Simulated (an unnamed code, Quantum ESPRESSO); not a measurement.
# AlN (001), zinc blende: a film clamped to its substrate

A thin film takes the in-plane lattice of its substrate and is free along the normal. How do the free axis and the stress follow the misfit? The strained cell has c along the film normal; unstrained it is a = 3.0967 Å, b = 3.0967 Å, c = 4.3793 Å, α = 90.00°, β = 90.00°, γ = 90.00°, with 4 atoms.

Calculated with Quantum ESPRESSO 7.5, PBEsol, GBRV 1.5 ultrasoft potentials, cutoff 680 eV, Fermi–Dirac smearing 0.02 eV, k-mesh 9×9×6, no spin polarisation, no spin-orbit coupling.

Relaxed positions at 0 %:

```csv
atom,x,y,z
Al,0.0000,0.0000,0.0000
Al,0.5000,0.5000,0.5000
N,0.5000,0.0000,0.7500
N,0.0000,0.5000,0.2500
```

| ε∥ (%) | a (Å) | c (Å) | ε⊥ (%) | σ (GPa, tension positive) |
| --- | --- | --- | --- | --- |
| −3 | 3.0038 | 4.5140 | 3.075 | −9.38 |
| −2 | 3.0347 | 4.4712 | 2.098 | −5.97 |
| −1 | 3.0657 | 4.4263 | 1.072 | −2.85 |
| 0 | 3.0967 | 4.3793 | 0.000 | 0.00 |
| 2 | 3.1586 | 4.2774 | −2.328 | 4.92 |
| 3 | 3.1896 | 4.2222 | −3.589 | 7.04 |

**Question.** A film of this kind shows the reflection with d = c/4 at 2θ = 90.737° (Cu Kα1, λ = 1.5406 Å). What are its in-plane strain and stress?

Least squares with y = y0 + y1 ε + y2 ε² (ε in %) gives ε⊥ = −0.004 + (−1.1092) ε + (−0.0281) ε² and σ = 0.00 + (2.732) ε + (−0.131) ε² GPa. The linear terms put the ratio of free to applied strain at −1.109 and the biaxial modulus at 273 GPa.

Bragg's law gives c = 4λ/(2 sin θ) = 4.3297 Å, so ε⊥ = −1.133 %. Solving the quadratic for the root near zero gives ε∥ = 0.99 % and σ = 2.59 GPa. The run was made at +1 % and its stress is 2.58 GPa.

For a cubic crystal strained in (001), ε⊥/ε∥ = −R with R = 2C12/C11, the modulus is C11 + C12 − 2C12²/C11 = C11(1 + R/2 − R²/2), so C11 = 291 GPa and C12 = 161 GPa.

The negative ε² term means that the crystal stiffens in compression and softens in tension.

The same fit over all rows at other levels or in other programs gives the strain ratio = −1.103 with PBEsol (Quantum ESPRESSO, PseudoDojo), −1.116 with LDA (Quantum ESPRESSO, GBRV) and −1.107 with PBEsol (unnamed code).

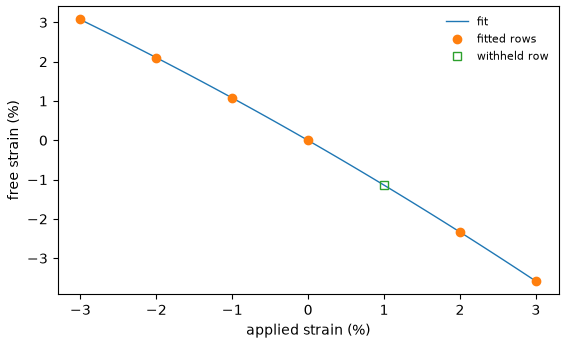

The fitted law, the rows behind it and the withheld row.

Measured cost of this study's runs, whether or not they are used above (AlN), on shared hosts:

| program | run | level | atoms | k-mesh | cutoff | hardware | runs | wall time |
| --- | --- | --- | --- | --- | --- | --- | --- | --- |
| unnamed code | cell relaxation | PBEsol | 2 | 11×11×11 | 600 eV | 8 threads of Arm Neoverse N1 | 1 | 2.4 s |
| unnamed code | cell relaxation and bands | PBEsol | 4 | 9×9×6 | 600 eV | 8 threads of Arm Neoverse N1 | 7 | 4.8 to 7.2 s each |

[Logs are printed without paths, hosts, clocks, repeated set-up lines and the standing remarks that a program may print on its own settings, such as how far it seeks lower states.]
